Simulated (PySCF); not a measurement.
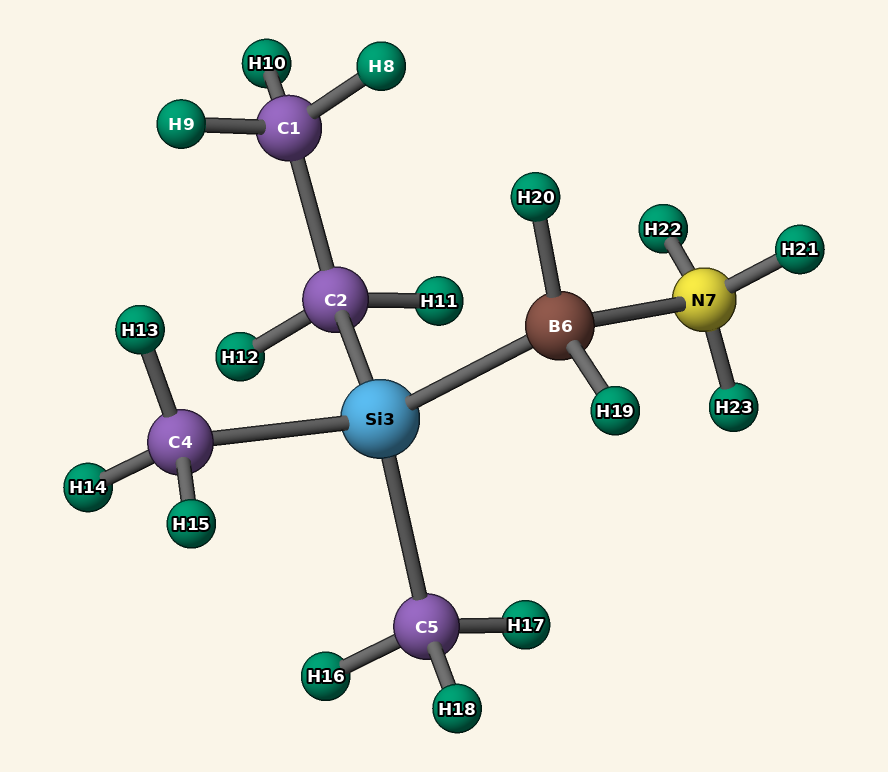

The questions are on Hirshfeld charges. The computed structure is the end point of a GFN2-xTB optimisation. No frequency run is at hand to confirm it as a minimum. Method: PBE0/pcSseg-1, gas phase (PySCF 2.14.0).

List the Hirshfeld charges.

```tsv
atom	value (e)
C1	−0.12
C2	−0.17
Si3	0.31
C4	−0.22
C5	−0.23
B6	−0.12
N7	−0.08
H8	0.03
H9	0.04
H10	0.03
H11	0.02
H12	0.03
H13	0.03
H14	0.03
H15	0.04
H16	0.03
H17	0.02
H18	0.03
H19	−0.10
H20	−0.10
H21	0.17
H22	0.16
H23	0.17
```

The geometry is semi-empirical. Around B, Si such bond lengths and angles can be off by a tenth of an ångström or more and by several degrees, and values that hang on the shape move with them.

The PBE0/pcSseg-1 NMR shielding run behind this (23 atoms in its input) took 86 s (wall time) on one thread of Arm Neoverse N1, with a peak memory of 0.93 GiB. The host was shared with other jobs, which can slow a run.
